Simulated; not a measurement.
Molecular dynamics of BH3O (part 2 of 2)

BH3O; RKS BLYP-D4/def2-SVP. One setting was made poor on purpose. It belongs to a series of runs on one base structure; here: dynamics from the start.

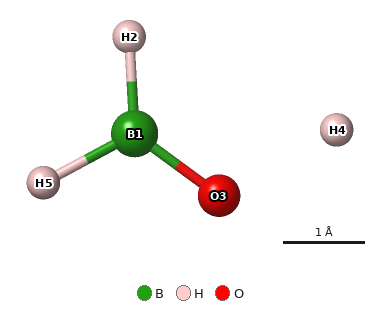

*The geometry at step 27 of the log (ball-and-stick view, seen on its broad side; atoms are numbered from 1 in the order of the input).*

## Trajectory as extended XYZ, continued
```
5
Properties=species:S:1:pos:R:3:forces:R:3 step=14 time_fs=35.0 energy=-2769.06140 temperature=718.7
B    -0.1020   -0.1202   -0.0223    2.0320  -0.2344   0.6906
H    -0.1195   -0.2377    1.2594    0.1159   0.0176  -1.3119
O     1.0856   -0.2812   -0.7502  -11.5940   2.9573  -6.8503
H     1.7122   -0.4558   -0.2520   10.4472  -2.9235   7.9759
H    -1.0292    0.1889   -0.6580   -1.0011   0.1829  -0.5042
5
Properties=species:S:1:pos:R:3:forces:R:3 step=15 time_fs=37.5 energy=-2768.23617 temperature=2339.3
B    -0.0906   -0.1196   -0.0132    0.3966   0.0833  -1.0970
H    -0.1511   -0.2592    1.1877   -0.0300   0.0060   0.0719
O     1.0714   -0.2638   -0.7503    2.6810  -0.8191   4.0496
H     2.1125   -0.5378    0.1542   -3.7319   0.9565  -3.3823
H    -1.0979    0.1800   -0.7053    0.6842  -0.2267   0.3578
5
Properties=species:S:1:pos:R:3:forces:R:3 step=16 time_fs=40.0 energy=-2767.02602 temperature=378.0
B    -0.0748   -0.1229   -0.0059   -0.1988   0.3016  -3.0603
H    -0.1658   -0.2676    1.1255   -0.2438  -0.1394   1.7483
O     1.0663   -0.2491   -0.7366    1.8781  -0.5564   3.3512
H     2.2699   -0.5564    0.3428   -2.7792   0.7104  -2.7713
H    -1.1358    0.1568   -0.7444    1.3437  -0.3162   0.7321
5
Properties=species:S:1:pos:R:3:forces:R:3 step=17 time_fs=42.5 energy=-2767.18449 temperature=631.7
B    -0.0602   -0.1292   -0.0147   -1.1432   0.0879  -0.6066
H    -0.1938   -0.2760    1.1750   -0.0697   0.0539   0.1593
O     1.0661   -0.2330   -0.7119    2.9361  -0.6989   2.7454
H     2.2571   -0.5383    0.3653   -2.7219   0.7250  -2.7864
H    -1.0998    0.1121   -0.7449    0.9988  -0.1679   0.4883
5
Properties=species:S:1:pos:R:3:forces:R:3 step=18 time_fs=45.0 energy=-2768.27797 temperature=2246.3
B    -0.0542   -0.1358   -0.0278   -1.8148  -0.1559   2.3126
H    -0.2353   -0.2756    1.2383    0.3304   0.1454  -1.1833
O     1.0787   -0.2155   -0.6771    5.2709  -1.0809   2.6869
H     2.0889   -0.4767    0.2366   -3.5379   0.9639  -3.4465
H    -1.0244    0.0604   -0.7122   -0.2486   0.1275  -0.3697
5
Properties=species:S:1:pos:R:3:forces:R:3 step=19 time_fs=47.5 energy=-2769.34171 temperature=829.4
B    -0.0584   -0.1472   -0.0281   -1.2683  -0.0425   2.1931
H    -0.2601   -0.2621    1.2299    0.6106   0.0043  -0.9895
O     1.1128   -0.2002   -0.6344   -5.5883   1.5381  -6.5005
H     1.7244   -0.3552   -0.0691    7.5985  -1.7676   6.3005
H    -0.9800    0.0321   -0.6924   -1.3525   0.2676  -1.0036
5
Properties=species:S:1:pos:R:3:forces:R:3 step=20 time_fs=50.0 energy=-2769.98276 temperature=677.1
B    -0.0714   -0.1596   -0.0166   -0.8979   0.3362   0.0282
H    -0.2494   -0.2516    1.1706    0.2562  -0.1772   0.3790
O     1.1258   -0.1784   -0.6162   -0.6947   0.1143  -1.2481
H     1.8130   -0.3446    0.0037    1.6510  -0.2829   1.1781
H    -1.0175    0.0250   -0.7254   -0.3146   0.0097  -0.3372
5
Properties=species:S:1:pos:R:3:forces:R:3 step=21 time_fs=52.5 energy=-2769.54583 temperature=526.8
B    -0.0928   -0.1660   -0.0054   -0.0895   0.5397  -2.2874
H    -0.2268   -0.2550    1.1306   -0.2205  -0.2815   1.7820
O     1.1390   -0.1551   -0.6000    2.7485  -0.8718   2.7533
H     1.9804   -0.3472    0.1372   -3.2694   0.7932  -2.7333
H    -1.0791    0.0063   -0.7776    0.8309  -0.1796   0.4855
5
Properties=species:S:1:pos:R:3:forces:R:3 step=22 time_fs=55.0 energy=-2769.86109 temperature=852.9
B    -0.1154   -0.1686   -0.0058    0.8883   0.3418  -1.3513
H    -0.2255   -0.2866    1.1877   -0.2012  -0.1151   0.2543
O     1.1645   -0.1307   -0.5747    0.4806  -0.5511   2.0037
H     1.9396   -0.2961    0.1136   -2.1139   0.4814  -1.6338
H    -1.0888   -0.0229   -0.8121    0.9462  -0.1569   0.7271
5
Properties=species:S:1:pos:R:3:forces:R:3 step=23 time_fs=57.5 energy=-2768.96656 temperature=1075.5
B    -0.1338   -0.1685   -0.0120    2.3538  -0.0497   0.3038
H    -0.2370   -0.3385    1.2553   -0.0902   0.1484  -1.2426
O     1.1895   -0.1060   -0.5443  -12.5558   1.7712  -8.8606
H     1.7800   -0.2166    0.0046   10.2067  -1.8703   9.6274
H    -1.0425   -0.0538   -0.8096    0.0855   0.0003   0.1720
5
Properties=species:S:1:pos:R:3:forces:R:3 step=24 time_fs=60.0 energy=-2767.73205 temperature=3091.0
B    -0.1412   -0.1686   -0.0163    3.6692  -0.4731   2.0160
H    -0.2530   -0.3907    1.2412   -0.2807   0.2750  -1.2646
O     1.1683   -0.0769   -0.5467    1.4291  -0.6059   3.5721
H     2.2296   -0.2519    0.4577   -3.7675   0.5970  -3.2860
H    -0.9950   -0.0799   -0.7891   -1.0501   0.2071  -1.0375
5
Properties=species:S:1:pos:R:3:forces:R:3 step=25 time_fs=62.5 energy=-2766.61280 temperature=854.2
B    -0.1310   -0.1744   -0.0080    2.8884  -0.1808  -0.3076
H    -0.2840   -0.4283    1.1589   -0.4044   0.0624   0.1680
O     1.1543   -0.0515   -0.5332    0.2543  -0.4597   2.7641
H     2.4314   -0.2585    0.6764   -2.5936   0.4212  -2.3525
H    -1.0117   -0.0969   -0.8300   -0.1447   0.1569  -0.2720
5
Properties=species:S:1:pos:R:3:forces:R:3 step=26 time_fs=65.0 energy=-2766.44702 temperature=534.4
B    -0.1079   -0.1805   -0.0005    1.1805   0.0651  -2.1492
H    -0.3439   -0.4547    1.1008   -0.4899  -0.1865   1.2953
O     1.1409   -0.0287   -0.5085    0.6734  -0.3744   2.3137
H     2.4644   -0.2359    0.7350   -2.3022   0.3729  -2.0959
H    -1.0487   -0.1206   -0.8865    0.9381   0.1229   0.6360
5
Properties=species:S:1:pos:R:3:forces:R:3 step=27 time_fs=67.5 energy=-2766.98810 temperature=1395.6
B    -0.0804   -0.1845   -0.0051   -1.4398  -0.4958  -0.2359
H    -0.4392   -0.4785    1.1201    0.0902   0.1275   0.0365
O     1.1294   -0.0081   -0.4765    2.9568  -0.2096   1.9914
H     2.3497   -0.1869    0.6692   -2.6416   0.4112  -2.3967
H    -1.0260   -0.1447   -0.9007    1.0343   0.1667   0.6047
5
Properties=species:S:1:pos:R:3:forces:R:3 step=28 time_fs=70.0 energy=-2768.57179 temperature=3960.8
B    -0.0642   -0.1880   -0.0093   -4.0176  -1.0543   1.7900
H    -0.5203   -0.4814    1.1460    0.8158   0.3241  -0.7384
O     1.1266    0.0110   -0.4368    6.7437   0.0411   2.4416
H     2.0686   -0.1108    0.4676   -3.6618   0.5064  -3.3547
H    -0.9272   -0.1582   -0.8796    0.1200   0.1827  -0.1384
5
Properties=species:S:1:pos:R:3:forces:R:3 step=29 time_fs=72.5 energy=-2761.98618 temperature=28918.6
B    -0.0728   -0.1919   -0.0015   -2.8279  -0.7172   1.2691
H    -0.5496   -0.4641    1.1326    1.0054   0.2628  -0.4329
O     1.1470    0.0285   -0.3866  -45.0222   3.2295 -49.5952
H     1.5761    0.0016    0.0656   48.3586  -2.8293  49.9866
H    -0.8165   -0.1570   -0.8730   -1.5139   0.0542  -1.2276
5
Properties=species:S:1:pos:R:3:forces:R:3 step=30 time_fs=75.0 energy=-2764.18211 temperature=153716.6
B    -0.0938   -0.1961    0.0120   -0.4365  -0.1968   0.9214
H    -0.5232   -0.4239    1.0911   -0.2628  -0.1731   0.8398
O     0.9990    0.0568   -0.5192    2.6805   0.4571  -0.2964
H     3.9184   -0.0449    2.5957   -0.0612   0.0049  -0.0801
H    -0.7863   -0.1589   -0.9350   -1.9200  -0.0920  -1.3847
5
Properties=species:S:1:pos:R:3:forces:R:3 step=31 time_fs=77.5 energy=-2763.98214 temperature=138163.2
B    -0.1158   -0.2001    0.0266   -2.0527  -0.1568  -0.8729
H    -0.5022   -0.3845    1.0943   -0.5449  -0.3289   1.4825
O     0.8665    0.0858   -0.6492    3.3005   0.7292  -1.1162
H     6.1309   -0.0792    5.0004   -0.0005  -0.0001   0.0000
H    -0.8556   -0.1700   -1.0710   -0.7024  -0.2434   0.5066
5
Properties=species:S:1:pos:R:3:forces:R:3 step=32 time_fs=80.0 energy=-2763.84232 temperature=123168.0
B    -0.1490   -0.2049    0.0374   -1.0750   0.2421  -1.4012
H    -0.5006   -0.3667    1.1765   -0.0573  -0.1314   0.0480
O     0.7503    0.1176   -0.7764    1.3466   0.1774   0.1249
H     8.2247   -0.1125    7.2774   -0.0004   0.0000  -0.0001
H    -0.9607   -0.1846   -1.1842   -0.2140  -0.2880   1.2284
5
Properties=species:S:1:pos:R:3:forces:R:3 step=33 time_fs=82.5 energy=-2763.57173 temperature=111451.4
B    -0.1863   -0.2044    0.0436    0.1269   0.8033  -2.5709
H    -0.5044   -0.3684    1.2509    0.3015   0.0381  -1.1106
O     0.6433    0.1476   -0.8962   -0.5672  -0.5740   2.1223
H    10.2102   -0.1491    9.4370   -0.0003   0.0000  -0.0001
H    -1.0816   -0.2063   -1.2324    0.1391  -0.2673   1.5593
5
Properties=species:S:1:pos:R:3:forces:R:3 step=34 time_fs=85.0 energy=-2763.43545 temperature=100457.6
B    -0.2249   -0.1981    0.0358    0.6313   1.1680  -4.1081
H    -0.4955   -0.3655    1.2465    0.3561   0.0607  -0.9836
O     0.5387    0.1701   -1.0052   -1.3326  -1.0042   3.5072
H    12.1021   -0.1824   11.4859   -0.0002   0.0000  -0.0001
H    -1.2013   -0.2388   -1.1797    0.3454  -0.2245   1.5846
5
Properties=species:S:1:pos:R:3:forces:R:3 step=35 time_fs=87.5 energy=-2763.58027 temperature=91927.1
B    -0.2647   -0.1882    0.0056    0.5355   1.3253  -5.3070
H    -0.4691   -0.3392    1.1779    0.3035  -0.0614   0.1535
O     0.4312    0.1873   -1.0972   -1.1879  -1.0675   3.8642
H    13.9066   -0.2086   13.4304   -0.0001   0.0000  -0.0001
H    -1.3127   -0.2818   -1.0229    0.3490  -0.1964   1.2894
5
Properties=species:S:1:pos:R:3:forces:R:3 step=36 time_fs=90.0 energy=-2763.90180 temperature=84551.1
B    -0.3026   -0.1727   -0.0514    0.0385   1.0541  -4.5136
H    -0.4116   -0.3191    1.1175    0.4448  -0.0681   0.6724
O     0.3234    0.2009   -1.1698   -0.5462  -0.7956   3.1224
H    15.6356   -0.2362   15.2841    0.0000   0.0000   0.0000
H    -1.4125   -0.3335   -0.7990    0.0629  -0.1905   0.7188
5
Properties=species:S:1:pos:R:3:forces:R:3 step=37 time_fs=92.5 energy=-2764.20070 temperature=77293.9
B    -0.3399   -0.1539   -0.1293   -0.4403   0.2983  -0.9696
H    -0.3106   -0.3101    1.1011    0.5468   0.1228  -0.3880
O     0.2187    0.2112   -1.2266    0.3896  -0.1872   1.1878
H    17.2878   -0.2624   17.0545    0.0000   0.0000   0.0000
H    -1.5111   -0.3880   -0.5486   -0.4961  -0.2339   0.1698
5
Properties=species:S:1:pos:R:3:forces:R:3 step=38 time_fs=95.0 energy=-2764.27942 temperature=69943.4
B    -0.3806   -0.1379   -0.2043   -1.6996  -0.7441   2.2959
H    -0.1697   -0.2889    1.0613    0.3080   0.1946  -0.9675
O     0.1207    0.2194   -1.2739    1.2509   0.5724  -1.3809
H    18.8545   -0.2849   18.7486    0.0000   0.0000   0.0000
H    -1.6322   -0.4484   -0.3025    0.1407  -0.0230   0.0524
5
Properties=species:S:1:pos:R:3:forces:R:3 step=39 time_fs=97.5 energy=-2764.20864 temperature=63556.0
B    -0.4313   -0.1280   -0.2579   -2.5161  -1.4127   4.0261
H    -0.0259   -0.2518    0.9618    0.0561   0.1254  -0.7580
O     0.0337    0.2290   -1.3175    1.3974   0.9708  -2.9151
H    20.3471   -0.3000   20.3666    0.0000   0.0000   0.0000
H    -1.7397   -0.5081   -0.0594    1.0626   0.3166  -0.3529
5
Properties=species:S:1:pos:R:3:forces:R:3 step=40 time_fs=100.0 energy=-2764.18170 temperature=57962.2
B    -0.4950   -0.1282   -0.2868   -1.9134  -0.9832   2.7486
H     0.0986   -0.1995    0.8162    0.0933  -0.0008  -0.0821
O    -0.0430    0.2441   -1.3673    0.4376   0.4878  -1.8019
H    21.7823   -0.3045   21.9023    0.0000   0.0000   0.0000
H    -1.7814   -0.5439    0.1608    1.3825   0.4962  -0.8646
```

This output came from the following input.

## Input file
```yaml
crystal:
  periodic: [false, false, false]
  atoms:
    - { symbol: B, position_ang: [-0.044183, -0.066798, -0.074557] }
    - { symbol: H, position_ang: [0.132202, -0.133413, 1.129714] }
    - { symbol: O, position_ang: [0.946489, -0.378851, -0.949347] }
    - { symbol: H, position_ang: [1.776326, -0.650378, -0.51187] }
    - { symbol: H, position_ang: [-1.099334, 0.27754, -0.56384] }
basis:
  gaussian: { orbitals: def2-SVP }
hamiltonian:
  xc: blyp
  dispersion: d4
md:
  timestep: 2.5
  n_steps: 40
  ensemble: nvt_langevin
  temperature: 300.0
  initial_velocities: maxwell_boltzmann
  seed: 492111
  friction: 0.02
```

Launch command:
```bash
dft run input.yaml --threads 1 --pin off --max-ram 2048MiB --backend cpu --events-out ev --progress --plain --runs-dir out
```

## Key numbers

- outcome: finished
- mean temperature over the second half: 53051 K
- trajectory: 40 steps, 100 fs
- ensemble: nvt_langevin
- temperature in the input: 300.0 K
- time step: 2.5 fs
- potential energy (last step): −2764.1821 eV
- mean-field energy (last step): −2764.1141 eV
- largest force (length of the vector) (last step): 3.490 eV/Å
- hardware: 1 thread of AMD EPYC (Zen 3), 192 GiB of memory available, shared host
- wall time: 28 s
- peak memory: 0.1 GiB

A deliberately poor setting: time step. So short a trajectory is not equilibrated. The logged temperature at the start can lie below the typed one, since it is counted over all degrees of freedom. The mean temperature stays far from the 300 K of the thermostat over the second half: the run isn't equilibrated. The integration failed: the conserved energy drifts or the temperature runs away, so the later frames and the averages aren't results; the time step is too long for this system.
